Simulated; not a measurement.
# A low-energy model for TiS2 (1T sheet): bands, U and J, part 2 of 2

Wanted: the parameters of a Hubbard-Kanamori model for TiS2 (1T sheet).

Non-magnetic PBE, then constrained RPA, plane waves, PAW.

So far. Step 2 (PBE bands and orbital weights): The gap is indirect, with the least direct gap 0.36 eV higher. Step 3 (Constrained RPA: Ti t2g + anion p, bands v6 to c3 …): On the Ti t2g shell, screening brings the on-site interaction from 16.2 eV down to U = 5.43 eV.

## 4. Constrained RPA: Ti d + anion p, bands v6 to c5, 6×6×1 mesh, medium accuracy

Level of this step: constrained RPA on PBE, plane waves, PAW.

input.yaml reads:

```yaml
crystal:
  lattice:
    - [0.0, 2.41619628, 2.41619628]
    - [2.41619628, -2.41619628, 0.0]
    - [16.96351674, 16.96351674, -16.96351674]
  atoms:
    - { symbol: Ti, position: [0.0, 0.0, 0.3197713847] }
    - { symbol: S, position: [0.3333333333, 0.6666666667, 0.3680292117] }
    - { symbol: S, position: [0.6666666667, 0.3333333333, 0.2715135577] }
  periodic: [true, true, false]
kpoints:
  mp_grid: { grid: [9, 9, 1] }
hamiltonian:
  xc: pbe
scf:
  occupations: { method: gaussian, width: 0.08 }
  n_extra_bands: 19
  max_iter: 150
  lower_state_search: "off"
output:
  crpa:
    kmesh: [6, 6, 1]
    target_bands: [v6, c5]
    projections: [{ species: Ti, l: d, shell: 3 }, { species: S, l: p, shell: 3 }]
  local_orbitals:
    kmesh: [12, 12, 1]
    orbitals: [{ species: Ti, l: d, shell: 3 }, { species: S, l: p, shell: 3 }]
    window: { bands: [v6, c5] }
    seedname: lo
```

Started as:

```sh
> dft run input.yaml --threads 8 --pin off --max-ram 14745MiB --backend cpu --events-out ev --progress --plain --runs-dir out
```

Numbers of over 12 decimals in the logs are rounded to 6 here.

Log:

```text
[...]
Crystal: 3 atoms, lattice volume = 297.099 Å³
Basis set: ecut = 420 eV, 5811 PW (Γ)
Bands: 31, of which v1, the nominal top of the filled ones, is band 12 counted from 1 (11 counted from 0)
Symmetry: 12 space group operations
[...]
k-points: 12 of 81
[...]
SCF iter   1: F=—  HF=-4307.690174 eV  |F-HF|=—  |Δ(HF+E_count)|=         —  Δρ=1.58e-3  dr2=1.67e-2  ethr=1.77e-3  ⟨swp⟩=10.0  Hψ=2819  notcnv=0  defer=87
[...]
SCF iter   6: F=-4307.689616 eV  HF=-4307.689616 eV  |F-HF|=7.14e-8  |Δ(HF+E_count)|=   2.26e-7  Δρ=4.14e-6  dr2=3.39e-8  ethr=4.17e-10  ⟨swp⟩=18.6  Hψ=3595  notcnv=0
SCF 1 converged in 6 iterations: F = -4307.689616 eV  dr2 = 3.39e-8
[...]
cRPA screening: q 1/36
cRPA screening: q 2/36
cRPA screening: q 6/36 (q-point 3)
cRPA screening: q 10/36 (q-point 4)
cRPA screening: q 12/36 (q-point 8)
cRPA screening: q 14/36 (q-point 9)
cRPA screening: q 18/36 (q-point 10)
cRPA screening: q 22/36 (q-point 11)
cRPA screening: q 26/36 (q-point 12)
cRPA screening: q 28/36 (q-point 15)
cRPA screening: q 30/36 (q-point 16)
cRPA screening: q 34/36 (q-point 17)
cRPA screening: q 36/36 (q-point 22)
SCF converged after 6 iterations
Free energy (F): -4307.689616 eV
[...]
Internal energy: -4307.686947 eV  (E = F + TS)
E sigma→0 (E₀):  -4307.688282 eV
Entropy (-TS):   -0.002669 eV (-0.890 meV/atom)
Fermi energy:    -5.768866 eV
[...]
--- Band table (eV; the first three rows and the last of 12) ---
  k-point 0: bands = [... 8 lower, -8.5717, -7.1907, -5.7912, -5.7912, -5.3593, -5.3593, -4.7071, -2.1900, ... 15 higher]
  k-point 1: bands = [... 8 lower, -8.5223, -6.8860, -6.8364, -6.3540, -5.1848, -4.8262, -4.4591, -2.6451, ... 15 higher]
  k-point 2: bands = [... 8 lower, -8.4329, -8.3392, -6.9142, -6.7529, -5.3537, -4.3932, -4.1461, -2.9639, ... 15 higher]
  k-point 11: bands = [... 8 lower, -9.8101, -8.4216, -8.1829, -8.1829, -4.6924, -4.2005, -4.2005, -2.5986, ... 15 higher]
  the weakly bound empty levels are not read free of the cell's end (no_gap_told)
[...]
χ-basis size per q: N_G = 1055..1105
[...]
Site 0, 3D, 5 of 5 d orbitals (Wannier functions 1, 2, 3, 4, 5; wannier90's mr 1, 2, 3, 4, 5):
      screened: U = 9.8722 eV, U' = 8.8982 eV, J = 0.4722 eV
      screened, to within: U = 3.7e-2 eV, U' = 3.7e-2 eV, J = 6.4e-4 eV
      bare: V = 17.0360 eV, V' = 15.8375 eV, J = 0.5819 eV
    Site 1, 3P, 3 of 3 p orbitals (Wannier functions 6, 7, 8; wannier90's mr 1, 2, 3):
      screened: U = 7.2423 eV, U' = 6.3115 eV, J = 0.4670 eV
      screened, to within: U = 1.7e-2 eV, U' = 1.7e-2 eV, J = 7.7e-4 eV
      bare: V = 12.4443 eV, V' = 11.0736 eV, J = 0.6845 eV
    Site 2, 3P, 3 of 3 p orbitals (Wannier functions 9, 10, 11; wannier90's mr 1, 2, 3):
      screened: U = 7.2423 eV, U' = 6.3115 eV, J = 0.4670 eV
      screened, to within: U = 1.7e-2 eV, U' = 1.7e-2 eV, J = 7.7e-4 eV
      bare: V = 12.4443 eV, V' = 11.0736 eV, J = 0.6845 eV
[...]
```

Wall time 92 s (8 threads of Intel Xeon Platinum 8559C (Emerald Rapids), shared host); peak memory 2.9 GiB.

Numbers from this step:

- U: 9.872 eV
- U prime (inter-orbital): 8.898 eV
- J: 0.4722 eV
- bare V: 17.04 eV
- bare J: 0.5819 eV
- stated bound on U: 0.03631 eV
- U over bare V: 0.5795
- electrons in the window: 12
- head of the constrained inverse dielectric matrix: 0.8541
- least eigenvalue of the projection's overlap: 0.7351
- target functions: 11
- bands in the sums: 34
- r.m.s. miss of the model bands: 2.16e-4 eV
- width of the target bands: 9.158 eV
- weight of the projected orbitals in the window: 0.9498

On the Ti d shell, screening brings the on-site interaction from 17.0 eV down to U = 9.87 eV.

Kanamori averages over each shell's functions. Crpa shells, by row:

| site | element | shell | orbitals | U (eV) | U' (eV) | J (eV) | bare V (eV) | bare V' (eV) | bare J (eV) | bound on U (eV) |
| --- | --- | --- | --- | --- | --- | --- | --- | --- | --- | --- |
| 1 | Ti | 3D | 5 | 9.872 | 8.898 | 0.4722 | 17.04 | 15.84 | 0.5819 | 0.03631 |
| 2 | S | 3P | 3 | 7.242 | 6.311 | 0.467 | 12.44 | 11.07 | 0.6845 | 0.01682 |
| 3 | S | 3P | 3 | 7.242 | 6.311 | 0.467 | 12.44 | 11.07 | 0.6845 | 0.01682 |

Projected local orbitals of the target window. The electronic bands at the labelled points (eV, zero at the Fermi level; v1 is the highest filled band, c1 the lowest empty one):

| point | v4 | v3 | v2 | v1 | c1 | c2 | c3 | c4 |
| --- | --- | --- | --- | --- | --- | --- | --- | --- |
| Γ | -2.80 | -1.42 | -0.02 | -0.02 | 0.41 | 0.41 | 1.06 | 3.58 |
| M | -2.85 | -2.75 | -1.94 | -1.43 | 0.05 | 1.43 | 1.81 | 3.55 |
| K | -4.04 | -2.65 | -2.41 | -2.41 | 1.08 | 1.57 | 1.57 | 3.17 |
| Γ | -2.80 | -1.42 | -0.02 | -0.02 | 0.41 | 0.41 | 1.06 | 3.58 |

The same for Kohn-Sham, solved directly:

| point | v4 | v3 | v2 | v1 | c1 | c2 | c3 | c4 |
| --- | --- | --- | --- | --- | --- | --- | --- | --- |
| Γ | -2.80 | -1.42 | -0.02 | -0.02 | 0.41 | 0.41 | 1.06 | 3.58 |
| M | -2.85 | -2.75 | -1.94 | -1.43 | 0.05 | 1.43 | 1.81 | 3.55 |
| K | -4.04 | -2.65 | -2.41 | -2.41 | 1.08 | 1.57 | 1.57 | 3.17 |
| Γ | -2.80 | -1.42 | -0.02 | -0.02 | 0.41 | 0.41 | 1.06 | 3.58 |

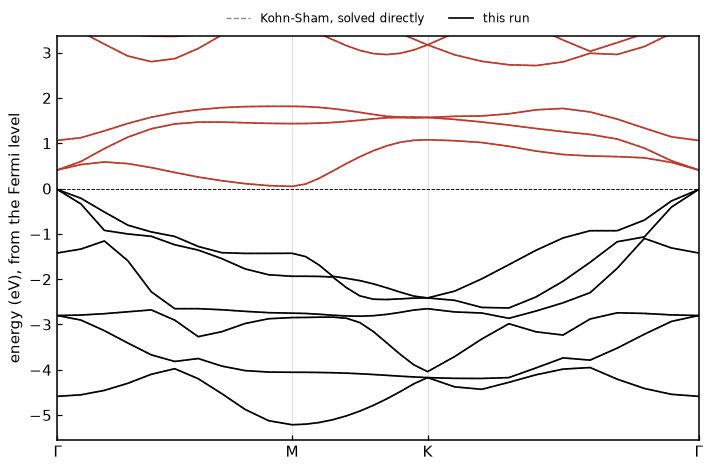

Electronic bands along the path; lines of filled and empty bands in two colours; dashed: Kohn-Sham, solved directly.

Onsite levels, by row:

```csv
orbital,level less Fermi level (eV)
Ti1 dz2,1.057
Ti1 dxz,0.4004
Ti1 dyz,0.4004
Ti1 dx2-y2,1.057
Ti1 dxy,0.4004
S2 pz,-1.722
S2 px,-1.722
S2 py,-1.722
S3 pz,-1.722
S3 px,-1.722
S3 py,-1.722
```

Largest distinct elements between sites. Hoppings, by row:

| from | to | cell | distance (Å) | t (eV) |
| --- | --- | --- | --- | --- |
| S2 pz | Ti1 dz2 | 1 1 0 | 2.429 | -1.65 |
| S3 py | Ti1 dx2-y2 | 1 0 0 | 2.429 | 1.429 |
| S2 py | Ti1 dyz | 1 1 0 | 2.429 | 0.8768 |
| Ti1 dz2 | S3 py | -1 0 0 | 2.429 | 0.8251 |
| S3 py | S3 px | 0 -1 0 | 3.417 | -0.5014 |
| S2 px | S3 py | -1 0 0 | 3.455 | 0.4469 |
| Ti1 dxy | Ti1 dxy | 0 1 0 | 3.417 | -0.4078 |
| S2 px | S2 py | 0 1 0 | 3.417 | -0.3178 |
| S2 px | S3 px | 0 0 0 | 3.455 | 0.2889 |
| S2 px | S2 px | 0 -1 0 | 3.417 | 0.2835 |
| Ti1 dx2-y2 | Ti1 dx2-y2 | 0 -1 0 | 3.417 | -0.2823 |
| Ti1 dz2 | Ti1 dz2 | -1 -1 0 | 3.417 | -0.2007 |

## 5. The windows together

Times are wall times on 8 threads of Intel Xeon Platinum 8559C (Emerald Rapids), shared host, good to a factor of about two.

```csv
target,bands,functions,width (eV),bare V (eV),U (eV),U′ (eV),J (eV),U/V,time
Ti t2g + anion p,v6–c3,9,7.03,16.16,5.43,4.49,0.46,0.34,69 s
Ti d + anion p,v6–c5,11,9.16,17.04,9.87,8.90,0.47,0.58,92 s
```

## 6. Summary of results

| Quantity | Value |
| --- | --- |
| Ti t2g + anion p | U 5.43 eV, U′ 4.49 eV, J 0.46 eV, bare V 16.2 eV |
| Ti d + anion p | U 9.87 eV, U′ 8.90 eV, J 0.47 eV, bare V 17.0 eV |
| method | constrained RPA on non-magnetic PBE, 6×6×1 mesh, static; search for lower states off |

In words: For Ti t2g + anion p, screening cuts the on-site interaction from 16.16 eV to 5.43 eV (34 %), while J goes only from 0.58 eV to 0.46 eV: the monopole is screened far more than the multipoles. U − 2J differs from U′ by +0.01 eV, so the Kanamori relation holds well. With the window Ti d + anion p U becomes 9.87 eV and the bare V 17.04 eV, so U/V goes from 0.34 to 0.58. The parent state is non-magnetic and the interaction static (zero frequency); U depends on the window and the orbitals, so it belongs to this model alone. A window that holds the anion p bands defines a model with explicit ligands; its U belongs to that model and is not the U of DFT+U.

[Paths, hosts, dates, memory and timing lines, banners, echoed tables and standing remarks are left out of the program output.]

[Logs are printed without paths, hosts, clocks, repeated set-up lines and the standing remarks that a program may print on its own settings, such as how far it seeks lower states.]

[Runs of the session that timed out or met a known fault of the program may be left out.]

[Hosts, paths, dates, database ids (printed as entryN), source tags and the programs' standing remarks are cut or masked in the printed files.]
